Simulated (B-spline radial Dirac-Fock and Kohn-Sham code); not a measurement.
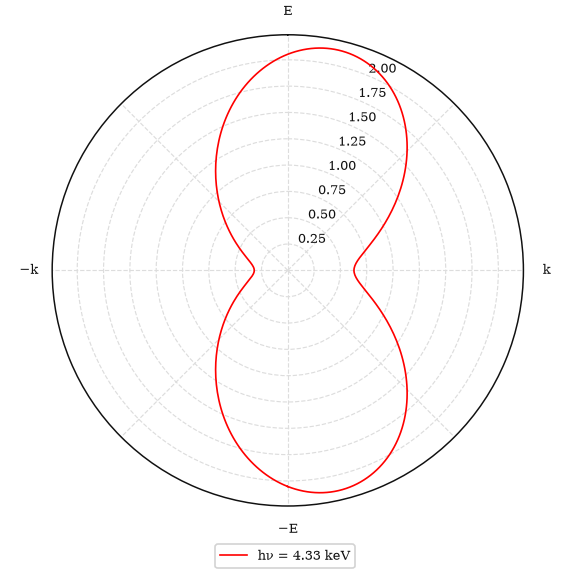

Figure. Angular distribution of photoelectrons from N7 (4f7/2) in the plane of the polarisation E (up) and the photon direction k (right), relative to an isotropic one. System: the fermium atom. Method: a Dirac–Hartree–Slater potential; 1 + βP₂(cos θ) + (δ + γ cos²θ) sin θ cos φ with E1 and E1–E2 terms (computed with a radial B-spline solver). Open shells are averaged over j.

At 4.33 keV, β = 1.053, γ = 0.649 and δ = 0.155. At 4.33 keV the emission 45° forward of E is 1.7 times that 45° backward, and the lobe peaks 13° from E towards k.
